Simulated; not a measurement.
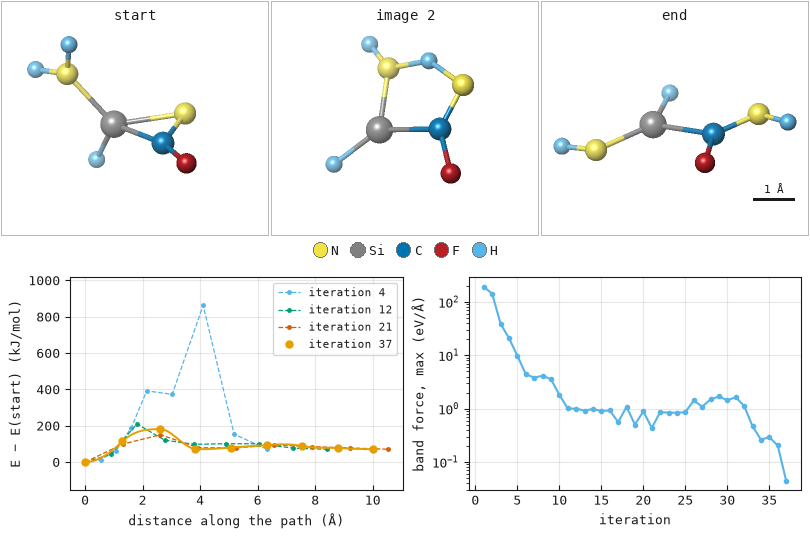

A search for the minimum-energy path of CH₃FN₂Si by the nudged elastic band. Images are numbered from 0 (start) to 8 (end). The plot follows the band through its iterations. Style: ball-and-stick. Shown from a free direction.

Computed with UKS B3LYP/def2-SVP. Set-up: 7 movable images; climbing image; force threshold 0.05 eV/Å; iteration limit 60; starting path through a guess of the saddle point.

Did the band converge, and can the barrier be trusted?

Answer. The run is converged, with reservations. The band converged in 37 iterations. The largest component of the band force went from 190 to 0.045 eV/Å. The climbing image converged on the top of the path. Its curvatures weren't checked. The first iteration put the highest image at 6016.0 kJ/mol. Forward barrier 182.2 kJ/mol, backward barrier 111.2 kJ/mol, with image 2 at the top; the reaction energy is +71.0 kJ/mol. The profile has 2 maxima (images 2, 5) with a dip at image 3 (+72.9 kJ/mol), so the process runs in steps.

Time and hardware: the B3LYP/def2-SVP path search behind this (8 atoms in its input) took 12 min of wall time on 2 threads of Arm Neoverse V1, with a peak memory of 0.25 GiB. The host was shared, so the time is rough. The program was a development build.
